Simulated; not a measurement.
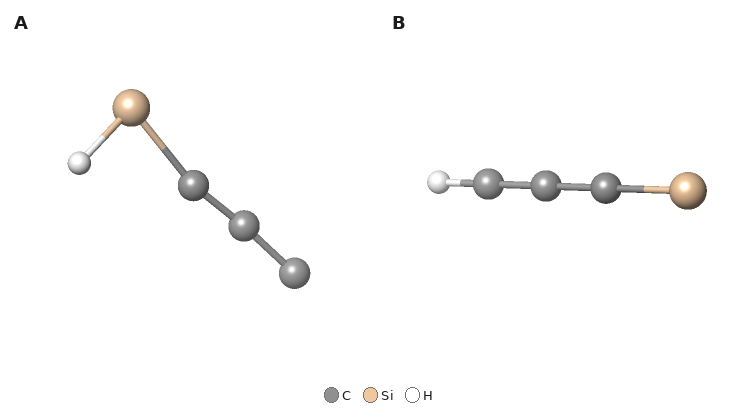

2 stationary structures of one formula. Charge +1, singlet. Geometries: PBE0-D4/def2-TZVP. Electronic energies: RHF-CCSD(T) (frozen core)/def2-TZVPP, without zero-point energy. No frequency run is at hand to confirm each as a minimum.

### Which is lowest in energy, and by how much?

B is lowest (C∞v); A lies 2.069 eV above it.

Run times: of two timed runs behind this (CCSD(T)/def2-TZVPP), the shorter needed 14 s of wall time and the longer 76 s, on 2 threads of AMD EPYC 7B13. Shared hosts; development build.
